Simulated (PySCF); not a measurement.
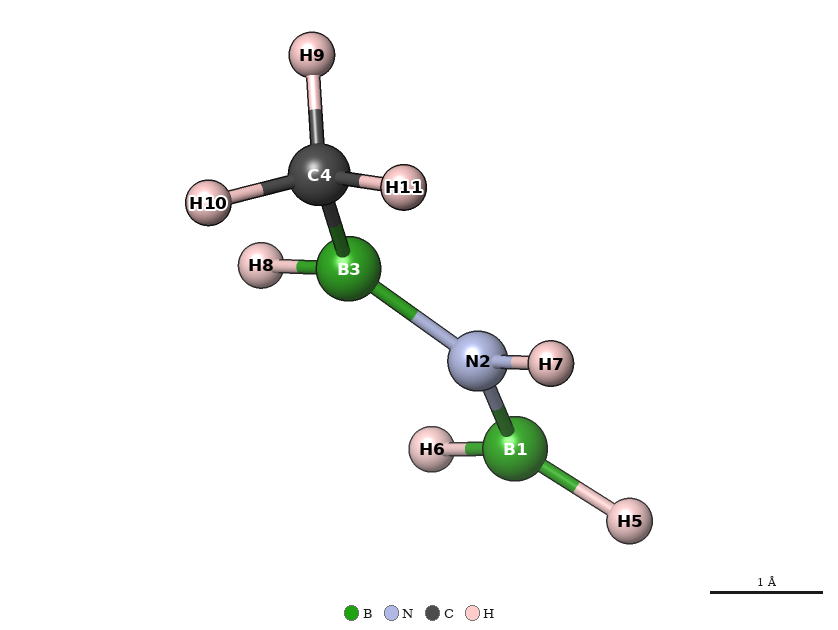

The view is orthographic, and the bar gives the scale. Computed geometry: PBE0-D3(BJ)/def2-SVP optimisation. No frequency run is at hand to confirm it as a minimum.

Give an XYZ file in the frame of the picture: x to the right, y up, z towards the viewer, origin at the mean of the atomic positions.

```xyz
11
CH7B2N
B    0.98  -1.33  -1.37
N    0.65  -0.55  -0.24
B   -0.51   0.28  -0.08
C   -0.77   1.12   1.22
H    2.00  -1.98  -1.36
H    0.24  -1.34  -2.32
H    1.30  -0.57   0.54
H   -1.29   0.31  -1.00
H   -0.83   2.19   0.95
H   -1.76   0.87   1.64
H   -0.01   1.00   2.01
```

Cost: the PBE0-D3(BJ)/def2-SVP geometry optimisation behind this (11 atoms in its input) took 17 s (wall time) on one thread of Arm Neoverse V2, with a peak memory of 0.37 GiB. The host was shared with other jobs, which can slow a run.
